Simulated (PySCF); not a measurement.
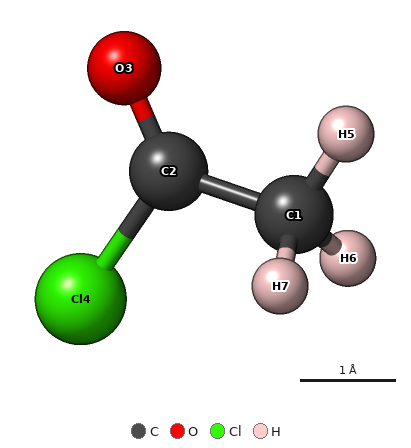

The input geometry (ball-and-stick view, seen at a tilt; atoms are numbered from 1 in the order of the input). Bond lengths as drawn: C–C 1.49 Å, C–Cl 1.78 Å, C–H 1.09 Å and C–O 1.18 Å.

Run report: C2H3ClO (charge +1), single-point calculation

- system: C2H3ClO, charge +1, multiplicity 2
- method: RPA (PBE)/cc-pVDZ, UKS (PySCF 2.14.0)

The geometry is that of the parent species in another charge or spin state. The geometry comes from this level: GFN2-xTB.

## Input (job.py)
```python
from pyscf import gto, dft
from pyscf.gw.urpa import URPA

molecule = gto.Mole()
molecule.atom = '''
C      0.264543     1.256857     0.200254
C      0.036547    -1.537500     0.041744
O      1.288699    -3.105822     1.024628
Cl    -2.514375    -2.451731    -1.942960
H      1.816556     1.751304     1.452765
H     -1.493734     2.059197     0.899547
H      0.601783     2.027695    -1.675979
'''
molecule.unit = 'bohr'
molecule.basis = 'cc-pvdz'
molecule.spin = 1
molecule.max_memory = 1860
molecule.verbose = 3
molecule.charge = 1
molecule.build()

mf = dft.UKS(molecule)
mf.xc = 'pbe'
mf.grids.level = 5
mf.conv_tol = 1e-10
mf.kernel()
if not mf.converged:
    mf = mf.newton().run(mf.mo_coeff, mf.mo_occ)

rpa = URPA(mf, frozen=8)
rpa.kernel()
e_exx = mf.to_hf().energy_tot(mf.make_rdm1())
e_final = e_exx + rpa.e_corr
print(f'total energy: {e_final:.8f} hartree')
```

Machine: 1 thread of Arm Neoverse V2, 24 GiB of memory available, shared host.

Launch command:
```bash
OMP_NUM_THREADS=1 python job.py
```

## The program's output
```
WARN: HOMO -0.331753911054287 >= LUMO -0.331753911054289

converged SCF energy = -612.706769442165  <S^2> = 0.7543445  2S+1 = 2.0043398
E(URPA) = -612.369440314166  E_corr = -0.924830154090761  E_hf = -611.444610160076
total energy: -612.36167032 hartree
```

## Key numbers

```json
{"quantity": "outcome", "value": "converged"}
{"quantity": "total energy", "value": "−612.361670 hartree"}
{"quantity": "SCF energy", "value": "−612.706769 hartree"}
{"quantity": "correlation energy", "value": "−0.924830 hartree"}
{"quantity": "basis functions", "value": "75"}
{"quantity": "⟨S²⟩", "value": "0.754"}
{"quantity": "wall time", "value": "33 s"}
{"quantity": "peak memory", "value": "0.4 GiB"}
```

Further notes kept with the run: dipole of an ion depends on the origin.
